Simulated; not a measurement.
**The black phosphorene bilayer (AB) between two gates**

Aim: screening and gap of the neutral black phosphorene bilayer (AB) between oppositely charged gates.

Main program and level: unnamed code; plane-wave DFT, PBE-D3(BJ), built-in PAW (set soft_1); PAW set soft_1, in the first sound run; inputs show where later runs differ.

### Step 1. The starting structure

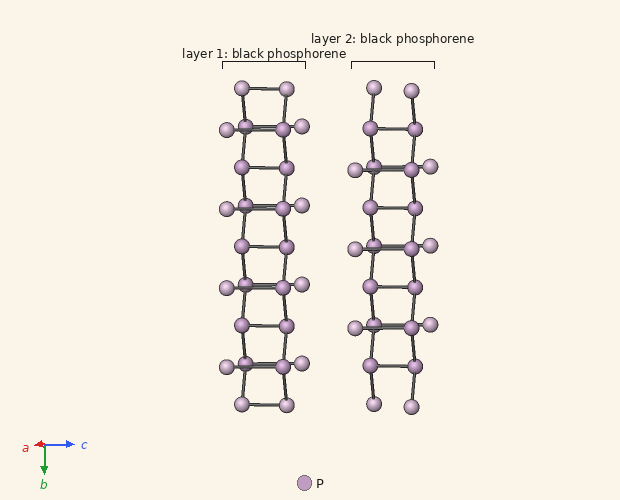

The cell as given, from the side, with the c axis across the page (phosphorus pink). 1×3×1 cells are drawn. Some periodic images of atoms are drawn too.

The cell holds 8 atoms: 8 P. Cell: a = 4.620 Å, b = 3.300 Å, c = 46.380 Å, α = 90.0°, β = 90.0°, γ = 90.0°. Regions: layer 1: black phosphorene, 4 atoms (4 P); layer 2: black phosphorene, 4 atoms (4 P). Vacuum lies along c.

### Step 2. Relaxing the slab

The starting cell is a guess, so the in-plane lattice and the atoms are relaxed first, with the slab cut off from its images along the normal.

The input, input.yaml:

```yaml
crystal:
  lattice:
    - [4.62, 0.0, 0.0]
    - [0.0, 3.3, 0.0]
    - [0.0, 0.0, 46.380000001]
  atoms:
    - { symbol: P, position: [0.09, 0.0, 0.4172056921] }
    - { symbol: P, position: [0.41, 0.5, 0.4193617939] }
    - { symbol: P, position: [0.91, 0.0, 0.4655023717] }
    - { symbol: P, position: [0.59, 0.5, 0.46334627] }
    - { symbol: P, position: [0.09, 0.5, 0.5344976283] }
    - { symbol: P, position: [0.41, 0.0, 0.53665373] }
    - { symbol: P, position: [0.91, 0.5, 0.5827943079] }
    - { symbol: P, position: [0.59, 0.0, 0.5806382061] }
  periodic: [true, true, false]
kpoints:
  mp_grid: { grid: [8, 10, 1] }
hamiltonian:
  xc: pbe
  dispersion: d3bj
  pseudopotentials: { kind: paw, paw: { folder: soft_1 } }
scf:
  occupations: { method: fermi_dirac, width: 0.05 }
  convergence: { dr2_threshold: 1.0e-09 }
relax:
  f_tol: 0.004
  max_steps: 90
  cell: {}
output:
  write_potential: true
  write_density: true
  volumetric_format: npy
```

The run is started by

```sh
> dft run input.yaml --threads 4 --pin off --max-ram 8192MiB --backend cpu --events-out ev --progress --plain --runs-dir out
```

Numbers of over 12 decimals in the logs are rounded to 6 here.

What it wrote:

```text
Warning: relax.cell: scf.convergence.dr2_threshold = 1e-9 eV is looser than the 2.55932515685e-10 eV advised for a relaxation that steers and ends on the stress (1e-10 eV for each atom of the cell: 8, times the square of relax.cell.stress_2d_tol = 0.05 N/m over 17.7 Å (the atoms' height at the walk's start and 5 Å past either face), 2.828e-2 GPa, over a crystal's default 0.05). What an SCF threshold leaves in a stress goes as its square root, and in the free energy as the threshold itself, and one threshold admits the most on a small cell: [figures from the program's tests cut] Set scf.convergence.dr2_threshold to 2.55932515685e-10 eV or tighter. [rest of the remark cut]
Engine: dft, aarch64-unknown-linux-gnu
Pseudopotentials: kind: paw
Pseudopotential: P, paw, valence charge 5, recommended cutoff 420 eV (normal), soft_1/P.paw
Functional definition: PBE
  parameter kappa = 0.804
  parameter beta = 0.066725
  exchange = pbe_x(kappa = kappa, mu = beta*pi^2/3)
  correlation = pbe_c(beta = beta)
Crystal: 8 atoms, lattice volume = 707.109 Å³
Basis set: ecut = 420 eV, 13979 PW (Γ), exchange–correlation on 64×48×640 points (8 copies of the dense FFT grid, shifted against one another)
Bands: 28, of which v1, the nominal top of the filled ones, is band 20 counted from 1 (19 counted from 0)
Symmetry: 4 space group operations
Space group: P21/m (ITA 11), of the structure as read, at distance tolerance 8.9e-5 Å
k-points: 30 of 80
Non-local potential: P, projectors of the file, l = 0: 2, l = 1: 2, l = 2: 1
PAW form: soft (Blöchl's): semilocal exchange-correlation on the pseudo side does not see the compensation charge
PAW one-centre angular grid: P, 110 points (default); XC on 64 Gauss nodes
Initial density: superposition of atomic densities (neutral atoms: chi_scale 0, normalization atom)
Initial wavefunctions: pseudopotential atomic-orbital guess
Functional: x = pbe(κ = 0.804, μ = 0.219515), c = pbe(β = 0.066725)
SCF iter   1: F=—  HF=-6047.778899 eV  |F-HF|=—  |Δ(HF+E_count)|=         —  Δρ=1.83e-2  dr2=1.71e0  ethr=3.10e-3  ⟨swp⟩=14.6  Hψ=7806  notcnv=0
preconditioner: auto → Resta (q_TF=auto, 1.690 Å⁻¹)  ε∞=2.0  [insulator: Δε(μ)=0.484 eV  Ē_g=8.815 eV  σ=0.050 eV  W_gap=0.98  n_scr=54 (ndim 8)  ℏωp=8.8 eV  f_vac=0.732  D(μ)=0.01/eV (n_scr^D=0)  ε∞_Penn≈2.0  vacuum switching on, ρ_ref=5.6e-3 e/Å³]
SCF iter   2: F=—  HF=-6047.464801 eV  |F-HF|=—  |Δ(HF+E_count)|=   3.14e-1  Δρ=9.53e-3  dr2=4.50e-1  ethr=3.10e-3  ⟨swp⟩=1.3  Hψ=1095  notcnv=0  defer=20
SCF iter   3: F=—  HF=-6047.433051 eV  |F-HF|=—  |Δ(HF+E_count)|=   3.17e-2  Δρ=2.13e-3  dr2=2.32e-1  ethr=1.12e-3  ⟨swp⟩=4.0  Hψ=1905  notcnv=0  defer=44
SCF iter   4: F=—  HF=-6047.405214 eV  |F-HF|=—  |Δ(HF+E_count)|=   2.78e-2  Δρ=9.85e-4  dr2=2.65e-2  ethr=5.81e-4  ⟨swp⟩=3.7  Hψ=1622  notcnv=0  defer=45
SCF iter   5: F=—  HF=-6047.401431 eV  |F-HF|=—  |Δ(HF+E_count)|=   3.78e-3  Δρ=3.89e-4  dr2=1.13e-3  ethr=6.62e-5  ⟨swp⟩=2.7  Hψ=1480  notcnv=0  defer=45
SCF iter   6: F=—  HF=-6047.401650 eV  |F-HF|=—  |Δ(HF+E_count)|=   2.20e-4  Δρ=1.57e-4  dr2=3.41e-4  ethr=2.83e-6  ⟨swp⟩=3.3  Hψ=1881  notcnv=0  defer=45
SCF iter   7: F=—  HF=-6047.401544 eV  |F-HF|=—  |Δ(HF+E_count)|=   1.06e-4  Δρ=2.62e-5  dr2=7.05e-6  ethr=8.53e-7  ⟨swp⟩=2.8  Hψ=1594  notcnv=0  defer=45
SCF iter   8: F=—  HF=-6047.401519 eV  |F-HF|=—  |Δ(HF+E_count)|=   2.50e-5  Δρ=1.19e-5  dr2=1.44e-6  ethr=1.76e-8  ⟨swp⟩=3.6  Hψ=2044  notcnv=0  defer=45
SCF iter   9: F=—  HF=-6047.401578 eV  |F-HF|=—  |Δ(HF+E_count)|=   5.94e-5  Δρ=3.02e-6  dr2=6.72e-8  ethr=3.60e-9  ⟨swp⟩=2.6  Hψ=1575  notcnv=0  defer=45
SCF iter  10: F=—  HF=-6047.401578 eV  |F-HF|=—  |Δ(HF+E_count)|=   2.68e-8  Δρ=7.68e-7  dr2=7.66e-9  ethr=1.68e-10  ⟨swp⟩=3.6  Hψ=2019  notcnv=0  defer=45
SCF iter  11: F=-6047.401578 eV  HF=-6047.401578 eV  |F-HF|=7.82e-11  |Δ(HF+E_count)|=   1.22e-9  Δρ=2.23e-7  dr2=5.41e-10  ethr=2.50e-12  ⟨swp⟩=13.4  Hψ=7468  notcnv=0
SCF 1 converged in 11 iterations: F = -6047.401578 eV  dr2 = 5.41e-10
  greatest PAW one-centre occupation: 0.812 electrons in one spin orbital (limit 2), on the P atom at site 4 (counted from 0), in its partial waves of l = 0
relax step   1: F+E_penalty+E_count = -6047.40157843 eV  Δ(F+E_penalty+E_count) = +0.000e0 eV  max|allowed force component| = 1.072e0 eV/Å  Δτ_max = 0.0000 Å  P = -2.360 N/m  Ω = 707.109 Å³  fix = [c, alpha, beta]  reactions: c +0.000 N/m; beta +0.000 N/m/rad  (11 SCF iters, accepted)
Crystal: 8 atoms, lattice volume = 688.433 Å³
Basis set: ecut = 420 eV, 13579 PW (Γ), exchange–correlation on 64×48×640 points (8 copies of the dense FFT grid, shifted against one another)
Initial density: handed on by an earlier stage of this run
Initial wavefunctions: those handed on with the density
iter 1 solved again at ethr=5.19e-4 eV; its pass at ethr=3.10e-3 eV (dr2=2.08e-1 eV) is discarded
SCF iter   1: F=—  HF=-6047.618302 eV  |F-HF|=—  |Δ(HF+E_count)|=         —  Δρ=5.88e-3  dr2=2.10e-1  ethr=5.19e-4  ⟨swp⟩=2.2  Hψ=8292  notcnv=0
preconditioner: auto → LDOS  [insulator: Δε(μ)=0.303 eV  Ē_g=8.842 eV  σ=0.050 eV  W_gap=0.91  n_scr=54 (ndim 8)  ℏωp=9.0 eV  f_vac=0.744  D(μ)=0.08/eV (n_scr^D=2)  ε∞_Penn≈2.0  β→1.0]
SCF iter   2: F=—  HF=-6047.612962 eV  |F-HF|=—  |Δ(HF+E_count)|=   5.34e-3  Δρ=2.88e-3  dr2=2.00e-1  ethr=5.19e-4  ⟨swp⟩=4.9  Hψ=2557  notcnv=0  defer=1
SCF iter   3: F=—  HF=-6047.578106 eV  |F-HF|=—  |Δ(HF+E_count)|=   3.49e-2  Δρ=1.27e-3  dr2=9.59e-2  ethr=5.01e-4  ⟨swp⟩=4.9  Hψ=2216  notcnv=0  defer=24
SCF iter   4: F=—  HF=-6047.566635 eV  |F-HF|=—  |Δ(HF+E_count)|=   1.15e-2  Δρ=4.40e-4  dr2=3.64e-3  ethr=2.40e-4  ⟨swp⟩=3.8  Hψ=1504  notcnv=0  defer=34
SCF iter   5: F=—  HF=-6047.565803 eV  |F-HF|=—  |Δ(HF+E_count)|=   8.32e-4  Δρ=1.19e-4  dr2=1.29e-4  ethr=9.11e-6  ⟨swp⟩=3.6  Hψ=1889  notcnv=0  defer=35
SCF iter   6: F=—  HF=-6047.565796 eV  |F-HF|=—  |Δ(HF+E_count)|=   7.25e-6  Δρ=3.57e-5  dr2=7.58e-6  ethr=3.22e-7  ⟨swp⟩=3.2  Hψ=1818  notcnv=0  defer=35
SCF iter   7: F=—  HF=-6047.565657 eV  |F-HF|=—  |Δ(HF+E_count)|=   1.39e-4  Δρ=1.10e-5  dr2=2.21e-6  ethr=1.90e-8  ⟨swp⟩=3.4  Hψ=1917  notcnv=0  defer=35
SCF iter   8: F=—  HF=-6047.565714 eV  |F-HF|=—  |Δ(HF+E_count)|=   5.68e-5  Δρ=3.18e-6  dr2=1.45e-7  ethr=5.52e-9  ⟨swp⟩=2.8  Hψ=1509  notcnv=0  defer=35
SCF iter   9: F=—  HF=-6047.565714 eV  |F-HF|=—  |Δ(HF+E_count)|=   5.28e-8  Δρ=9.45e-7  dr2=6.62e-9  ethr=3.62e-10  ⟨swp⟩=3.5  Hψ=1865  notcnv=0  defer=35
SCF iter  10: F=-6047.565714 eV  HF=-6047.565714 eV  |F-HF|=1.95e-9  |Δ(HF+E_count)|=   1.42e-8  Δρ=3.00e-7  dr2=7.31e-10  ethr=2.50e-12  ⟨swp⟩=14.0  Hψ=7897  notcnv=0
[...]
relax step   4: F+E_penalty+E_count = -6047.69969818 eV  Δ(F+E_penalty+E_count) = -2.229e-2 eV  max|allowed force component| = 2.982e-1 eV/Å  Δτ_max = 0.1950 Å  P = +0.407 N/m  Ω = 674.380 Å³  energy of the carried Pulay correction = +2.818e-4 eV  fix = [c, alpha, beta]  reactions: c +0.000 N/m; beta -0.000 N/m/rad  (10 SCF iters, accepted)
[...]
relax step   5: F+E_penalty+E_count = -6047.73424788 eV  Δ(F+E_penalty+E_count) = -3.455e-2 eV  max|allowed force component| = 8.116e-2 eV/Å  Δτ_max = 0.0880 Å  P = +0.454 N/m  Ω = 655.235 Å³  energy of the carried Pulay correction = +4.528e-4 eV  fix = [c, alpha, beta]  reactions: c +0.000 N/m; beta +0.000 N/m/rad  (9 SCF iters, accepted)
[...]
relax step   6: F+E_penalty+E_count = -6047.74076532 eV  Δ(F+E_penalty+E_count) = -6.517e-3 eV  max|allowed force component| = 4.987e-2 eV/Å  Δτ_max = 0.0395 Å  P = +0.116 N/m  Ω = 662.594 Å³  energy of the carried Pulay correction = +3.865e-4 eV  fix = [c, alpha, beta]  reactions: c +0.000 N/m; beta +0.000 N/m/rad  (11 SCF iters, accepted)
[...]
relax step   7: F+E_penalty+E_count = -6047.74121320 eV  Δ(F+E_penalty+E_count) = -4.479e-4 eV  max|allowed force component| = 1.365e-2 eV/Å  Δτ_max = 0.0073 Å  P = -0.033 N/m  Ω = 662.440 Å³  energy of the carried Pulay correction = +3.879e-4 eV  fix = [c, alpha, beta]  reactions: c +0.000 N/m; beta -0.000 N/m/rad  (9 SCF iters, accepted)
[...]
relax step   8: F+E_penalty+E_count = -6047.74125126 eV  Δ(F+E_penalty+E_count) = -3.806e-5 eV  max|allowed force component| = 1.491e-3 eV/Å  Δτ_max = 0.0022 Å  P = -0.001 N/m  Ω = 662.251 Å³  energy of the carried Pulay correction = +3.896e-4 eV  fix = [c, alpha, beta]  reactions: c -0.000 N/m; beta -0.000 N/m/rad  (7 SCF iters, accepted)
Basis set: ecut = 420 eV, 12963 PW (Γ), exchange–correlation on 60×48×640 points (8 copies of the dense FFT grid, shifted against one another)
Initial wavefunctions: pseudopotential atomic-orbital guess (no wavefunctions were taken with the density)
iter 1 solved again at ethr=9.97e-7 eV; its pass at ethr=3.10e-3 eV (dr2=3.99e-4 eV) is discarded
SCF iter   1: F=—  HF=-6047.741007 eV  |F-HF|=—  |Δ(HF+E_count)|=         —  Δρ=5.24e-6  dr2=4.73e-8  ethr=9.97e-7  ⟨swp⟩=5.9  Hψ=11972  notcnv=0
eigensolver tolerance schedule: the retry pair's looser diagonalisation over-reported the residual by 8432.77 of it (diagonalisation noise at an unbounded share of the residual, at the tolerance the schedule requests for it); recorded, not acted on — ethr = c·dr2/N_el stays at c = 1.0e-1
preconditioner: auto → LDOS  [metal: Δε(μ)=0.088 eV  Ē_g=8.935 eV  σ=0.050 eV  W_gap=0.41  n_scr=50 (ndim 8)  ℏωp=9.1 eV  f_vac=0.746  D(μ)=0.33/eV (n_scr^D=4)  β→1.0]
SCF iter   2: F=—  HF=-6047.741027 eV  |F-HF|=—  |Δ(HF+E_count)|=   1.95e-5  Δρ=2.97e-6  dr2=1.63e-7  ethr=1.18e-10  ⟨swp⟩=6.5  Hψ=3675  notcnv=0
SCF iter   3: F=—  HF=-6047.741027 eV  |F-HF|=—  |Δ(HF+E_count)|=   4.35e-8  Δρ=1.04e-6  dr2=8.12e-9  ethr=1.18e-10  ⟨swp⟩=3.6  Hψ=1901  notcnv=0
SCF iter   4: F=—  HF=-6047.741027 eV  |F-HF|=—  |Δ(HF+E_count)|=   1.01e-9  Δρ=4.91e-7  dr2=7.09e-9  ethr=2.03e-11  ⟨swp⟩=3.5  Hψ=1840  notcnv=0
SCF iter   5: F=—  HF=-6047.741027 eV  |F-HF|=—  |Δ(HF+E_count)|=  3.10e-10  Δρ=2.61e-7  dr2=2.68e-9  ethr=1.77e-11  ⟨swp⟩=2.0  Hψ=1031  notcnv=0
SCF iter   6: F=-6047.741027 eV  HF=-6047.741027 eV  |F-HF|=1.16e-10  |Δ(HF+E_count)|=  1.47e-10  Δρ=6.94e-8  dr2=1.19e-10  ethr=2.50e-12  ⟨swp⟩=14.8  Hψ=8252  notcnv=0
SCF 9 converged in 6 iterations: F = -6047.741027 eV  dr2 = 1.19e-10
relax step   9: F+E_penalty+E_count = -6047.74102676 eV  Δ(F+E_penalty+E_count) = +2.245e-4 eV  max|allowed force component| = 1.485e-3 eV/Å  Δτ_max = 0.0000 Å  P = -0.002 N/m  Ω = 662.251 Å³  fix = [c, alpha, beta]  reactions: c +0.000 N/m; beta -0.000 N/m/rad  stress off target by 5.61e-3 N/m on what of the cell is left free  SCF on the basis re-selected at this cell (its energy is not comparable with the rows above)  (6 SCF iters)
basis re-selected at this cell: Δ(F+E_penalty+E_count) = +2.245e-4 eV, ΔP = -0.001 N/m vs the last step (what re-selecting the basis moved, of the pressure what is left beyond the Pulay correction that the steps carried, after the strain that the cell walked since its last selection, with what the two solves' SCF thresholds leave and, on support functions, any second-order correction that the steps lacked; it is no measure of the basis error at this ecutwfc). The dense FFT grid was sized anew with the basis: this SCF ran on 30×24×320 points, the steps before it on 32×24×320, so part of this shift can come from that change (see relax.cell in the input reference). [rest of the remark cut]
SCF converged after 6 iterations
Free energy (F): -6047.741027 eV
Harris-Foulkes:  -6047.741027 eV  (|F-HF|=1.16e-10)
Internal energy: -6047.738187 eV  (E = F + TS)
E sigma→0 (E₀):  -6047.739607 eV
Entropy (-TS):   -0.002839 eV (-0.355 meV/atom)
Fermi energy:    -4.366803 eV
--- Per-component energies (eV) ---
  E_band       = -447.025257
  E_kinetic    = 548.147950
  E_local      = -85108.175172  (includes V_loc(G=0)·N_el)
  E_nonlocal   = 260.616600
  E_hartree    = 42200.033517
  E_xc         = -581.653035
  E_vxc        = -486.118337  (∫ρ·V_xc dr)
  E_paw        = -4465.229698  (= ΣΔE_a)
  E_vpaw       = -61.563798  (= ΣTr[D̂ρ^β])
  E_aug_tail   = -0.000003  (compensation charges beyond the density's cutoff)
  E_ewald      = 41101.051051
  E_disp       = -2.529397  (pairwise vdW)
  E_smearing   = -0.002839  (= −TS)
  E_closure    = 0.000000  (closes the sum)
  Σ components = -6047.741027   (vs F -6047.741027, Δ=0.00e0)
--- Forces (eV/Å), atoms counted from 1 ---
  atom   1  P     -0.00135947    -0.00000000    -0.00036041
  atom   2  P      0.00118068     0.00000000    -0.00018171
  atom   3  P     -0.00148497     0.00000000     0.00083236
  atom   4  P      0.00111547    -0.00000000     0.00104338
  atom   5  P      0.00148497    -0.00000000    -0.00083236
  atom   6  P     -0.00111547     0.00000000    -0.00104338
  atom   7  P      0.00135947     0.00000000     0.00036041
  atom   8  P     -0.00118068    -0.00000000     0.00018171
  max |Σ_I F_I| component: 2.17e-19 eV/Å
--- 2D stress c σ (N/m, compression-positive) ---
       -0.005612      -0.000000       0.000000
       -0.000000       0.001426       0.000000
        0.000000       0.000000      -0.000000
  P = ½ c Tr σ = -0.0021 N/m
--- Band table (eV; the first three rows and the last of 30) ---
  k-point 0: bands = [... 16 lower, -6.7052, -6.6596, -5.3934, -4.4027, -4.3147, -3.6329, -3.6181, -3.3197, ... 4 higher]
  k-point 1: bands = [... 16 lower, -7.1198, -6.6304, -5.3363, -4.5183, -4.2071, -3.5278, -2.6739, -2.4080, ... 4 higher]
  k-point 2: bands = [... 16 lower, -6.9679, -6.4594, -5.4225, -4.9975, -3.9117, -3.5595, -2.9996, -2.9626, ... 4 higher]
  k-point 29: bands = [... 16 lower, -6.4699, -6.4699, -6.4619, -6.4619, -2.4838, -2.4838, -2.4744, -2.4744, ... 4 higher]
  the weakly bound empty levels are not read free of the cell's end (no_gap_told)
--- Relaxed structure (8 steps of the walk, 8 accepted, 1 SCFs on fresh bases) ---
  F+E_penalty+E_count = -6047.74102676 eV   max|allowed force component| = 1.485e-3 eV/Å   (the final SCF, on the basis selected at the relaxed cell)
  cell:  # Å, volume = 662.2514 Å³
    - [4.318349, 0.0, 0]
    - [0.0, 3.306545, 0.0]
    - [0, 0.0, 46.380000001]
  atoms:
    - { symbol: P, position: [0.079338, 0.0, 0.421969] }
    - { symbol: P, position: [0.422772, 0.500000, 0.421981] }
    - { symbol: P, position: [0.923483, 0.0, 0.468219] }
    - { symbol: P, position: [0.578573, 0.500000, 0.468232] }
    - { symbol: P, position: [0.076517, 0.500000, 0.531781] }
    - { symbol: P, position: [0.421427, 0.0, 0.531768] }
    - { symbol: P, position: [0.920662, 0.500000, 0.578031] }
    - { symbol: P, position: [0.577228, 0.0, 0.578019] }
```

It took 2.1 min on 4 threads of Arm Neoverse V1, shared host; peak memory 1.2 GiB; 8.2 min of CPU time.

Relaxation path:

```
step  energy less that of the first step (eV)  largest force component (eV/Å)  volume (Å³)
   1                                   0.0000                          1.0725       707.11
   2                                  -0.1641                          0.4436       688.43
   3                                  -0.2758                          0.1757       680.86
   4                                  -0.2981                          0.2982       674.38
   5                                  -0.3327                          0.0812       655.24
   6                                  -0.3392                          0.0499       662.59
   7                                  -0.3396                          0.0136       662.44
   8                                  -0.3397                          0.0015       662.25
  9*                                  -0.3394                          0.0015       662.25
```

Relaxation steps marked * repeat the geometry before them on a plane-wave basis chosen anew for their cell, so energy and pressure can jump there.

The run keeps the 4 symmetry operations that it works with, so distortions that break them were not tested.

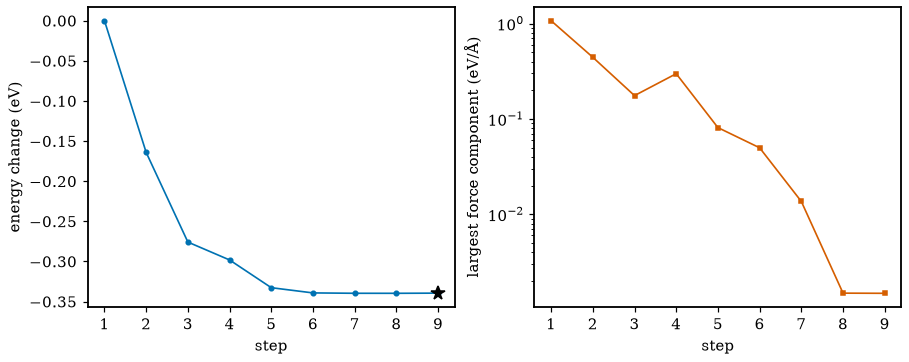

Energy and largest force along the relaxation. Stars mark steps on a basis chosen anew.

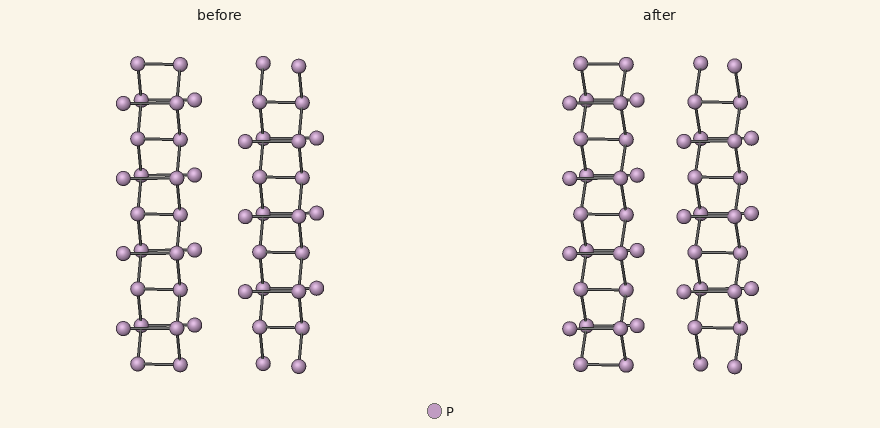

The structure before and after the relaxation, drawn at the same scale.

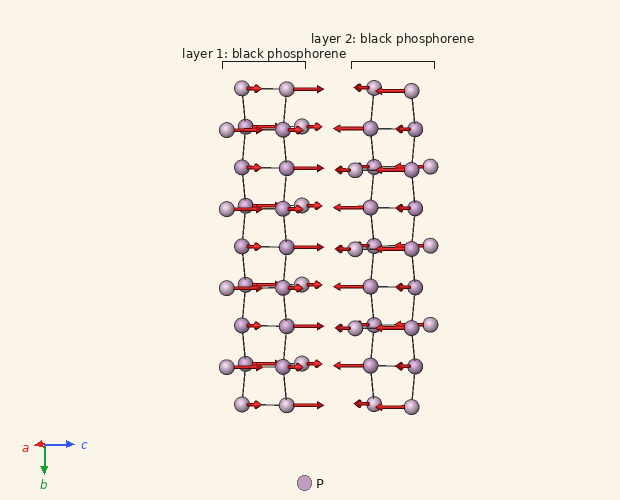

Displacements in the relaxation, exaggerated, measured against the changing cell; the longest in the cell stands for 0.23 Å. 1×3×1 cells are drawn. Some periodic images of atoms are drawn too.

```
cell as run  before  after  change
      a (Å)   4.620  4.318  -6.5 %
      b (Å)   3.300  3.307  +0.2 %
```

The atoms that moved most (Å, along periodic axes as changes of fractional coordinates times the final cell, across vacuum about the mean position):

```
atom      dx     dy      dz  length
  P4  -0.049  0.000   0.227   0.232
  P6   0.049  0.000  -0.227   0.232
  P7   0.046  0.000  -0.221   0.226
  P1  -0.046  0.000   0.221   0.226
  P5  -0.058  0.000  -0.126   0.139
  P3   0.058  0.000   0.126   0.139
  P8  -0.055  0.000  -0.121   0.133
  P2   0.055  0.000   0.121   0.133
```

Numbers from this step:

```
energy at zero smearing : -6047.7396 eV
```

The lattice constant a goes from 4.620 to 4.318 Å.

[end of part 1 of 3]

[Logs are printed without paths, hosts, clocks, repeated set-up lines and the standing remarks that a program may print on its own settings, such as how far it seeks lower states.]

[Hosts, paths, dates, database ids (printed as entryN), source tags and the programs' standing remarks are cut or masked in the printed files.]

[Maps of the electrostatic potential energy from the program leave out the sawtooth potential of an applied field or a dipole correction, so their vacuum need not be flat; planar profiles and work functions include it.]
